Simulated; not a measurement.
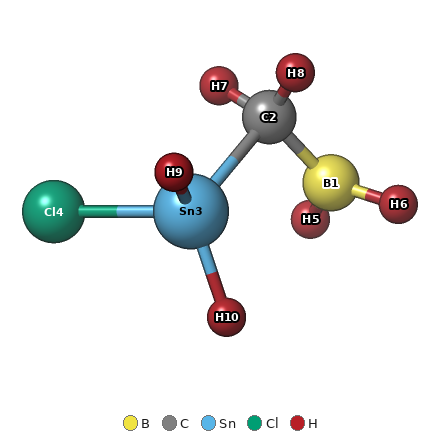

The system is CH6BClSn, SMILES B[CH2][SnH2][Cl]; the picture shows the reference structure. Coordinates scanned: (1) dihedral B1–C2–Sn3–Cl4; (2) dihedral H5–B1–C2–Sn3. Nothing is relaxed (all other coordinates rigid). Grid: 18 × 18 points. All energies are given in eV relative to the relaxed molecule at the same level. Computed with RKS PBE0-D4/def2-SVP.

Its coordinates:

```xyz
10

B    -1.0993    1.1279   -0.1136
C    -0.1534    0.4991    0.9066
Sn    0.9013   -0.8399   -0.4747
Cl    0.1623   -2.9981    0.1239
H    -2.1457    0.5874   -0.3953
H    -0.7707    2.1180   -0.7309
H    -0.5676   -0.2162    1.6314
H     0.6471    1.1165    1.3380
H     2.5780   -0.7874   -0.1507
H     0.5313   -0.6584   -2.1318
```

Range: dihedral B1–C2–Sn3–Cl4 from −180 to 160°; dihedral H5–B1–C2–Sn3 from −180 to 160°.

> Predict the map.

The lowest grid point is at dihedral B1–C2–Sn3–Cl4 = −100°, dihedral H5–B1–C2–Sn3 = 80°, 0.005 eV from the relaxed molecule at the same level. There are further wells near dihedral B1–C2–Sn3–Cl4 = −100°, dihedral H5–B1–C2–Sn3 = −100° (0.029 eV above the lowest at that grid point); dihedral B1–C2–Sn3–Cl4 = 120°, dihedral H5–B1–C2–Sn3 = −100° (0.06 eV above the lowest at that grid point); dihedral B1–C2–Sn3–Cl4 = 20°, dihedral H5–B1–C2–Sn3 = −100° (0.06 eV above the lowest at that grid point). The highest grid point, dihedral B1–C2–Sn3–Cl4 = 0°, dihedral H5–B1–C2–Sn3 = 0°, lies 1.26 eV above the lowest. Round the minimum the valley is somewhat tilted: raising dihedral B1–C2–Sn3–Cl4 shifts the best value of dihedral H5–B1–C2–Sn3 downwards (coupling k₁₂/√(k₁₁k₂₂) about 0.3).

| dihedral H5–B1–C2–Sn3 ↓, dihedral B1–C2–Sn3–Cl4 → | −180 | −140 | −100 | −60 | −20 | 20 | 60 | 100 | 140 |
| --- | --- | --- | --- | --- | --- | --- | --- | --- | --- |
| 160 | 0.62 | 0.68 | 0.74 | 0.65 | 0.89 | 1.06 | 0.65 | 0.72 | 0.73 |
| 120 | 0.22 | 0.19 | 0.23 | 0.20 | 0.23 | 0.43 | 0.26 | 0.23 | 0.27 |
| 80 | 0.05 | 0.03 | 0.01 | 0.06 | 0.10 | 0.07 | 0.07 | 0.05 | 0.04 |
| 40 | 0.33 | 0.39 | 0.34 | 0.37 | 0.66 | 0.40 | 0.32 | 0.40 | 0.32 |
| 0 | 0.67 | 0.77 | 0.80 | 0.72 | 1.08 | 1.05 | 0.69 | 0.80 | 0.76 |
| −40 | 0.44 | 0.44 | 0.50 | 0.43 | 0.51 | 0.77 | 0.48 | 0.48 | 0.53 |
| −80 | 0.10 | 0.07 | 0.07 | 0.09 | 0.08 | 0.16 | 0.13 | 0.09 | 0.12 |
| −120 | 0.16 | 0.17 | 0.13 | 0.18 | 0.30 | 0.14 | 0.16 | 0.18 | 0.14 |
| −160 | 0.55 | 0.65 | 0.62 | 0.60 | 0.98 | 0.71 | 0.54 | 0.66 | 0.58 |

The table holds every second grid line.

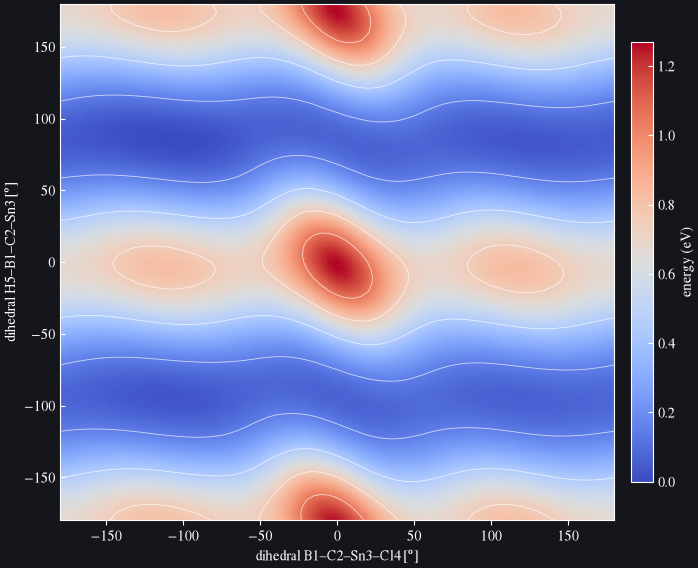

The picture shows a smooth colour map with a few white contour lines. Between grid points the surface is interpolated.

The whole map (324 points run) took 28 min on 1 thread of Arm Neoverse V2, on a shared host.
